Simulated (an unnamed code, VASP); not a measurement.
# Cross-check of HAu16 (Au(100)) between VASP and the unnamed code, part 2 of 2

Wanted: the spread between two codes on one cell, functional and k mesh.  The structure shown is the end of the VASP relaxation below.

VASP 6.6.1 and the unnamed code.

So far: Starting point; VASP: relaxation, PBEsol.

### Step 3. The unnamed code: single point, PBEsol

Level of this step: the unnamed code beside VASP: Kohn-Sham DFT, plane waves, PBEsol (unnamed code).

The unnamed code runs on its default PAW (the set named soft_2) files.

The same cell, functional, mesh and smearing now go to the unnamed code, which takes its cutoff from its data sets.

input.yaml reads:

```yaml
crystal:
  lattice:
    - [5.77279969, 0.0, 0.0]
    - [0.0, 5.77279969, 0.0]
    - [0.0, 0.0, 21.12297871]
  atoms:
    - { symbol: Au, position: [0.25, 0.25, 0.35506356] }
    - { symbol: Au, position: [0.75, 0.25, 0.35506356] }
    - { symbol: Au, position: [0.25, 0.75, 0.35506356] }
    - { symbol: Au, position: [0.75, 0.75, 0.35506356] }
    - { symbol: Au, position: [0.0, 0.0, 0.45168785] }
    - { symbol: Au, position: [0.5, 0.0, 0.45168785] }
    - { symbol: Au, position: [0.0, 0.5, 0.45168785] }
    - { symbol: Au, position: [0.5, 0.5, 0.45168785] }
    - { symbol: Au, position: [0.25, 0.24861776, 0.54776788] }
    - { symbol: Au, position: [0.75, 0.24602238, 0.54986337] }
    - { symbol: Au, position: [0.25, 0.75138224, 0.54776788] }
    - { symbol: Au, position: [0.75, 0.75397762, 0.54986337] }
    - { symbol: Au, position: [0.99435166, 0.0, 0.6485137] }
    - { symbol: Au, position: [0.50564834, 0.0, 0.6485137] }
    - { symbol: Au, position: [0.99993829, 0.5, 0.64292307] }
    - { symbol: Au, position: [0.50006171, 0.5, 0.64292307] }
    - { symbol: H, position: [0.25, 0.0, 0.69518842] }
hamiltonian:
  xc: pbesol
  pseudopotentials: { kind: paw }
kpoints:
  mp_grid: { grid: [4, 4, 1] }
scf:
  occupations: { method: methfessel_paxton, width: 0.15 }
  n_extra_bands: 8
efield:
  axis: 3
  dipole_correction: true
  ramp_width: 0.04
output:
  forces: true
  eigenvalues: true
```

On the command line:

```
> dft run input.yaml --threads 8 --pin off --max-ram 18432MiB --backend cpu --events-out ev --progress --plain --runs-dir out
```

Numbers of over 12 decimals in the logs are rounded to 6 here.

The log of the run:

```text
scf.n_extra_bands = 8 over 153 filled bands (N_el = 305.0): the run solves 161 bands
Engine: dft, aarch64-unknown-linux-gnu
Pseudopotentials: kind: paw
Pseudopotential: Au, paw, valence charge 19, recommended cutoff 420 eV (normal), Au.paw
Pseudopotential: H, paw, valence charge 1, recommended cutoff 420 eV (normal), H.paw
Functional definition: PBEsol
  exchange = pbesol_x
  correlation = pbesol_c
Crystal: 17 atoms, lattice volume = 703.928 Å³
Basis set: ecut = 420 eV, 13851 PW (Γ), exchange–correlation on 80×80×288 points (8 copies of the dense FFT grid, shifted against one another)
Bands: 161, of which v1, the nominal top of the filled ones, is band 153 counted from 1 (152 counted from 0)
Symmetry: 4 space group operations
Space group: Pmm2 (ITA 25), of the structure as read, at distance tolerance 8.9e-5 Å
k-points: 9 of 16
Non-local potential: Au, projectors of the file, l = 0: 3, l = 1: 2, l = 2: 2, l = 3: 1
Non-local potential: H, projectors of the file, l = 0: 2, l = 1: 1
PAW form: soft (Blöchl's): semilocal exchange-correlation on the pseudo side does not see the compensation charge
PAW frozen core: Au, regenerated for the run's functional, and the local potential with it (the file was generated under x = pbe(κ = 0.804, μ = 0.219515), c = pbe(β = 0.066725))
PAW one-centre angular grid: Au, 590 points (default); XC on 64 Gauss nodes
PAW one-centre angular grid: H, 110 points (default); XC on 64 Gauss nodes
Initial density: superposition of atomic densities (neutral atoms: chi_scale 0, normalization atom), corrected by the library's trained network
Initial wavefunctions: pseudopotential atomic-orbital guess
Functional: x = pbesol(κ = 0.804, μ = 0.123457), c = pbesol(β = 0.046)
SCF iter   1: F=—  HF=-208124.297130 eV  |F-HF|=—  |Δ(HF+E_count)|=         —  Δρ=5.86e-3  dr2=1.01e0  ethr=1.77e-3  p=0.000 e·Å  D=1.06e-5 V/Å  ΔV_dip=-0.00 eV  dr2_dipole=1.51e-2  V_vac-E_F(+/−)=4.87/4.87 eV  ⟨swp⟩=6.3  Hψ=5660  notcnv=0
efield: sawtooth ramp at fractional position 0.0051 (placed from the atoms, in the widest stretch of the axis that holds none; the zero of the levels goes with the place), width 0.0400; the density the first Hamiltonian is built on has a dipole p = 0.000 e·Å; the dipole correction subtracts the counter field D = 1.06e-5 V/Å, which shifts the + side's vacuum level by -0.00 eV against the − side's; the planar-averaged density in the ramp window peaks in size at 2.4e-5 e/Å³
preconditioner: auto → LDOS  [metal: Δε(μ)=0.064 eV  Ē_g=5.557 eV  σ=0.150 eV  W_gap=0.35  n_scr=154 (ndim 8)  ℏωp=18.6 eV  f_vac=0.550  D(μ)=4.50/eV (n_scr^D=6)  β→1.0]
SCF iter   2: F=—  HF=-208124.303187 eV  |F-HF|=—  |Δ(HF+E_count)|=   6.06e-3  S|Δr|=    0.00e0  Δρ=5.58e-3  dr2=4.69e-1  ethr=3.30e-4  p=0.006 e·Å  D=1.65e-3 V/Å  ΔV_dip=-0.03 eV  dr2_dipole=9.70e-3  V_vac-E_F(+/−)=5.41/5.45 eV  ⟨swp⟩=2.0  Hψ=2688  notcnv=0  defer=13
SCF iter   3: F=—  HF=-208124.223667 eV  |F-HF|=—  |Δ(HF+E_count)|=   7.95e-2  S|Δr|=    0.00e0  Δρ=7.02e-4  dr2=1.31e-2  ethr=1.54e-4  p=0.002 e·Å  D=4.53e-4 V/Å  ΔV_dip=-0.01 eV  dr2_dipole=6.82e-4  V_vac-E_F(+/−)=5.23/5.24 eV  ⟨swp⟩=2.0  Hψ=2224  notcnv=0  defer=13
SCF iter   4: F=—  HF=-208124.222207 eV  |F-HF|=—  |Δ(HF+E_count)|=   1.46e-3  S|Δr|=    0.00e0  Δρ=2.71e-4  dr2=1.24e-3  ethr=4.30e-6  p=0.000 e·Å  D=2.83e-5 V/Å  ΔV_dip=-0.00 eV  dr2_dipole=1.44e-4  V_vac-E_F(+/−)=5.26/5.26 eV  ⟨swp⟩=2.8  Hψ=2394  notcnv=0  defer=13
SCF iter   5: F=—  HF=-208124.222165 eV  |F-HF|=—  |Δ(HF+E_count)|=   4.17e-5  S|Δr|=    0.00e0  Δρ=1.04e-4  dr2=1.91e-4  ethr=4.06e-7  p=-0.001 e·Å  D=-2.92e-4 V/Å  ΔV_dip=0.01 eV  dr2_dipole=4.86e-5  V_vac-E_F(+/−)=5.27/5.26 eV  ⟨swp⟩=2.0  Hψ=2233  notcnv=0  defer=13
SCF iter   6: F=—  HF=-208124.222101 eV  |F-HF|=—  |Δ(HF+E_count)|=   6.39e-5  S|Δr|=    0.00e0  Δρ=3.54e-5  dr2=2.28e-5  ethr=6.28e-8  p=-0.001 e·Å  D=-3.81e-4 V/Å  ΔV_dip=0.01 eV  dr2_dipole=5.36e-6  V_vac-E_F(+/−)=5.27/5.26 eV  ⟨swp⟩=2.0  Hψ=2233  notcnv=0  defer=13
SCF iter   7: F=—  HF=-208124.221861 eV  |F-HF|=—  |Δ(HF+E_count)|=   2.41e-4  S|Δr|=    0.00e0  Δρ=1.25e-5  dr2=3.04e-6  ethr=7.49e-9  p=-0.002 e·Å  D=-4.38e-4 V/Å  ΔV_dip=0.01 eV  dr2_dipole=2.81e-7  V_vac-E_F(+/−)=5.27/5.26 eV  ⟨swp⟩=2.0  Hψ=2249  notcnv=0
SCF iter   8: F=—  HF=-208124.221861 eV  |F-HF|=—  |Δ(HF+E_count)|=   4.18e-7  S|Δr|=    0.00e0  Δρ=4.28e-6  dr2=2.28e-7  ethr=9.98e-10  p=-0.002 e·Å  D=-4.43e-4 V/Å  ΔV_dip=0.01 eV  dr2_dipole=4.42e-8  V_vac-E_F(+/−)=5.27/5.26 eV  ⟨swp⟩=2.2  Hψ=2235  notcnv=0
SCF iter   9: F=-208124.221862 eV  HF=-208124.221861 eV  |F-HF|=3.37e-8  |Δ(HF+E_count)|=   2.26e-7  S|Δr|=    0.00e0  Δρ=1.36e-6  dr2=2.92e-8  ethr=3.28e-11  p=-0.002 e·Å  D=-4.46e-4 V/Å  ΔV_dip=0.01 eV  dr2_dipole=4.93e-9  V_vac-E_F(+/−)=5.27/5.26 eV  ⟨swp⟩=11.0  Hψ=6356  notcnv=0
SCF 1 converged in 9 iterations: F = -208124.221862 eV  dr2 = 2.92e-8
  greatest PAW one-centre occupation: 1.001 electrons in one spin orbital (limit 2), on the Au atom at site 11 (counted from 0), in its partial waves of l = 0
SCF converged after 9 iterations
Stability not checked: this state was not tested for a lower state beside it, because cold or Methfessel-Paxton smearing, or corrected tetrahedra, fill the levels in a way that the test cannot read (fill_not_monotonic; see scf.lower_state_search)
Free energy (F): -208124.221862 eV
Harris-Foulkes:  -208124.221861 eV  (|F-HF|=3.37e-8)
Internal energy: -208124.212704 eV  (E = F + TS)
E sigma→0 (E₀):  -208124.219572 eV
Entropy (-TS):   -0.009158 eV (-0.539 meV/atom)
Fermi energy:    4.698387 eV
Step filling:    the computed levels leave a gap of 0.0356 eV = 0.2 smearing widths at the electron count; against every level under it full and every level over it empty, smearing changes F+E_penalty+E_count by +4.873 meV and its σ→0 estimate by +7.162 meV
Dipole field:    D = -0.000496 V/Å  (p = -0.001929 e·Å, saw-weighted, corrected)
Work function:   Φ+ = 5.2668 eV   Φ− = 5.2564 eV
Levels:          The Fermi level and band energies are counted from a zero that moves with the ramp; work functions are not
--- Per-component energies (eV) ---
  E_band       = -8076.456382
  E_kinetic    = 9677.554744
  E_local      = -368266.103875  (includes V_loc(G=0)·N_el)
  E_nonlocal   = 1245.301919
  E_hartree    = 179739.721107
  E_xc         = -3622.523648
  E_vxc        = -4389.323913  (∫ρ·V_xc dr)
  E_paw        = -153054.202850  (= ΣΔE_a)
  E_vpaw       = -5823.248851  (= ΣTr[D̂ρ^β])
  E_aug_tail   = 0.021827  (compensation charges beyond the density's cutoff)
  E_efield     = 0.000000  (sawtooth field / dipole correction)
  E_vefield    = -0.077216  (∫n·V_field dr)
  E_ewald      = 126151.066406
  E_core_change = 4.951665  (= ΣΔE_core)
  E_smearing   = -0.009158  (= −TS)
  E_closure    = -0.000000  (closes the sum)
  Σ components = -208124.221862   (vs F -208124.221862, Δ=0.00e0)
--- Forces (eV/Å), atoms counted from 1 ---
  atom   1  Au     0.00000000    -0.01288352     0.08925073
  atom   2  Au     0.00000000     0.00950244     0.05093367
  atom   3  Au     0.00000000     0.01288352     0.08925073
  atom   4  Au     0.00000000    -0.00950244     0.05093367
  atom   5  Au     0.02828320     0.00000000    -0.09023715
  atom   6  Au    -0.02828320     0.00000000    -0.09023715
  atom   7  Au    -0.17189761     0.00000000    -0.09054066
  atom   8  Au     0.17189761     0.00000000    -0.09054066
  atom   9  Au     0.00000000     0.00674413     0.01146748
  atom  10  Au     0.00000000     0.00138437     0.01069606
  atom  11  Au     0.00000000    -0.00674413     0.01146748
  atom  12  Au     0.00000000    -0.00138437     0.01069606
  atom  13  Au     0.04631416     0.00000000     0.01935451
  atom  14  Au    -0.04631416     0.00000000     0.01935451
  atom  15  Au     0.00195622     0.00000000     0.00873105
  atom  16  Au    -0.00195622     0.00000000     0.00873105
  atom  17  H      0.00000000     0.00000000    -0.01934236
  max |Σ_I F_I| component: 3.10e-5 eV/Å
--- Band table (eV; the first three rows and the last of 9) ---
  k-point 0: bands = [... 149 lower, 4.4038, 4.4601, 4.4795, 4.5591, 4.7156, 4.7953, 4.7957, 5.6142, ... 4 higher]
  k-point 1: bands = [... 149 lower, 3.8109, 4.6189, 4.7564, 4.8336, 5.1483, 5.4477, 5.9855, 6.1320, ... 4 higher]
  k-point 2: bands = [... 149 lower, 3.4756, 4.6043, 5.2772, 5.4058, 5.4063, 5.5726, 6.0018, 6.3692, ... 4 higher]
  k-point 8: bands = [... 149 lower, 3.1927, 3.2155, 3.2379, 4.4179, 4.6800, 4.8165, 4.8381, 6.5548, ... 4 higher]
```

Elapsed: 23 s, on 8 threads of Arm Neoverse N1, shared host; peak memory 3.7 GiB; 2.8 min of CPU time.

### Step 4. Differences

Known differences besides the PAW data sets themselves: the data sets hold 305 valence electrons in the unnamed code (default PAW (the set named soft_2) files) and 177 in VASP; the cutoff is 420 eV in the unnamed code and 320 eV in VASP (PREC = Normal, projectors in real space); the unnamed code makes its cores anew for this functional, VASP keeps those of its PBE data sets. Total energies have different zeros and are not compared.

Forces on 10 of the 17 atoms, picked by the larger force of the two programs (eV/Å; atoms numbered as in POSCAR):

```csv
atom,"unnamed code x, y, z","VASP x, y, z"
Au1,"0.000, -0.013, 0.089","0.000, -0.012, 0.089"
Au2,"0.000, 0.010, 0.051","0.000, 0.010, 0.050"
Au3,"0.000, 0.013, 0.089","0.000, 0.012, 0.089"
Au4,"0.000, -0.010, 0.051","0.000, -0.010, 0.050"
Au5,"0.028, 0.000, -0.090","0.028, 0.000, -0.085"
Au6,"-0.028, 0.000, -0.090","-0.028, 0.000, -0.085"
Au7,"-0.172, 0.000, -0.091","-0.171, 0.000, -0.087"
Au8,"0.172, 0.000, -0.091","0.171, 0.000, -0.087"
Au13,"0.046, 0.000, 0.019","0.028, 0.000, 0.000"
Au14,"-0.046, 0.000, 0.019","-0.028, 0.000, 0.000"
```

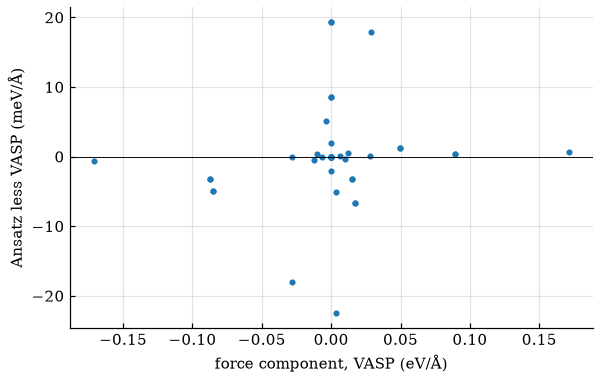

Difference of the force components against their size.

The forces differ by 6.7 meV/Å r.m.s., which is 14.2 % of the r.m.s. force of 0.05 eV/Å (both taken over all components, held atoms included).

### Step 5. Summary of results

| Property | Result |
| --- | --- |
| r.m.s. force difference (single point, PBEsol) | 6.7 meV/Å |

**Reading.** The r.m.s. force difference is 6.7 meV/Å (single point, PBEsol), within the 12 meV/Å picked in this series as the mark of a large difference. Differences of this kind measure data sets and numerical settings, not the functional's error against experiment.

[Lines on the potential files, build, host, timing and source positions are cut from VASP's logs without a mark.]

[Logs are printed without paths, hosts, clocks, repeated set-up lines and the standing remarks that a program may print on its own settings, such as how far it seeks lower states.]

[Hosts, paths, dates, database ids (printed as entryN), source tags and the programs' standing remarks are cut or masked in the printed files.]
